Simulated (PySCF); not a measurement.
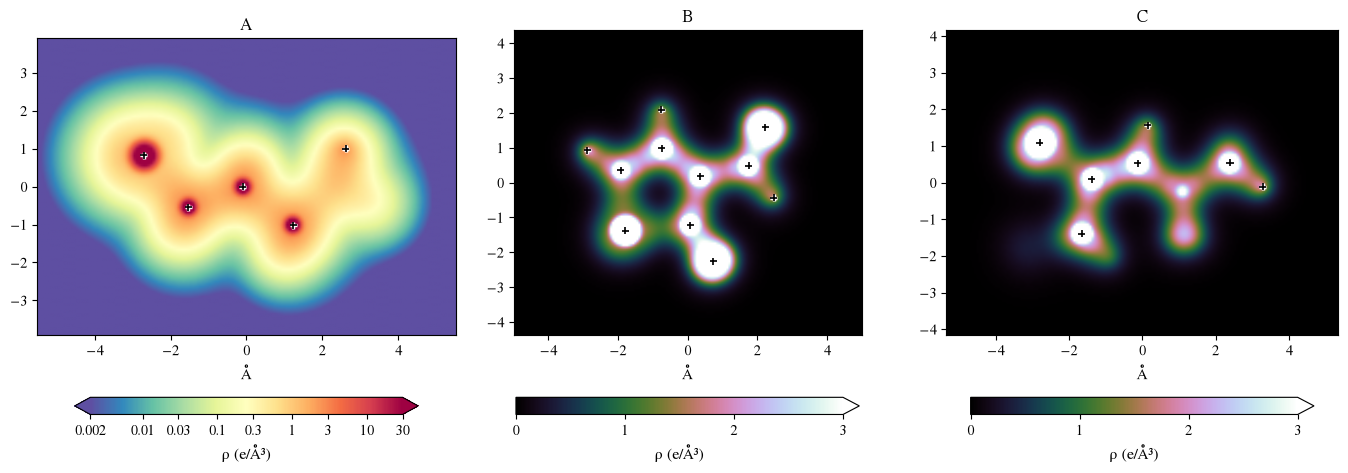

The total electron density of 3 systems, each on a plane through atoms (crosses mark nuclei in the plane).

The calculation used PBE0/pcSseg-1, SCF density, gas phase, non-relativistic in PySCF.

System 1: C4H11P (SMILES CCCCP), the plane of atoms C3, C4 and P5. Geometry: GFN2-xTB, normal-mode sample at 1000 K.

```tsv
atom	x (Å)	y (Å)	z (Å)
C	-2.1908	0.5756	0.4154
C	-1.2202	-0.3504	-0.6543
C	0.2855	0.0466	-0.0609
C	1.5294	-0.8153	-0.3419
P	2.9780	-0.0851	0.4372
H	-3.2844	0.3873	0.1702
H	-2.0048	0.3320	1.5353
H	-2.0343	1.7085	0.3954
H	-1.2787	-1.3759	-0.5578
H	-1.3253	-0.0442	-1.6286
H	0.1483	0.0988	1.0074
H	0.3861	1.0495	-0.3830
H	1.6440	-0.9672	-1.4435
H	1.6521	-1.8902	-0.0037
H	2.0727	0.0611	1.5299
H	2.8644	1.1963	-0.3269
```

System 2: C5H3O2S (SMILES O=Cc1ccsc1[O-]) (charge −1), the plane of atoms C3, C7 and S6. Geometry: GFN2-xTB, normal-mode sample at 600 K.

```xyz
11

O    -2.1040   -1.6758   -0.2246
C    -1.7491   -0.5205   -0.0515
C    -0.3827   -0.1019   -0.0172
C     0.7532   -0.6893   -0.4749
C     1.9049   -0.0451   -0.1939
S     1.6304    1.5888    0.3760
C    -0.1990    1.2189    0.5198
O    -0.9322    2.1258    0.8871
H    -2.5387    0.2705    0.3104
H     0.8188   -1.6256   -1.1061
H     2.8818   -0.4364   -0.5757
```

System 3: C5H6Cl2O, the plane of atoms Cl6, C5 and C7. Geometry: GFN2-xTB, MD frame at 250 fs, 300 K.

```
atom    x (Å)    y (Å)    z (Å)
   C  -2.5491  -0.4004  -0.0721
   C  -1.0883  -0.7933  -0.1270
   O  -0.7791  -1.9766  -0.1022
   C  -0.1501   0.3549  -0.0931
   C   1.1778   0.3135  -0.0667
  Cl   2.2439   1.6448  -0.3842
   C   1.8879  -0.9862   0.2659
  Cl   3.3541  -0.6590   1.3052
   H  -2.8616   0.0803  -1.0282
   H  -2.6446   0.2417   0.7745
   H  -3.2078  -1.2751   0.0988
   H  -0.7155   1.2826  -0.1190
   H   1.3260  -1.7830   0.7725
   H   2.3880  -1.2810  -0.6527
```

> Match each panel to its system.

Panel A is system 1, C4H11P: the plane holds C, P and H. C–C (1.54 Å): ρ is about 1.6 e/Å³ halfway. Panel B is system 2, C5H3O2S: the plane holds O, C, S and H. C–O (1.22 Å): ρ at the midpoint is about 3.2 e/Å³. Panel C is system 3, C5H6Cl2O: the plane holds C, Cl and H. C–C (1.33 Å): the density is about 2.3 e/Å³ at the midpoint.

Cost: 3 timed runs behind this (PBE0/pcSseg-1 NMR shielding; inputs of 11 to 16 atoms) took 19 to 30 s of wall time each, on one thread of Arm Neoverse V1. The hosts were shared, so the times are rough.
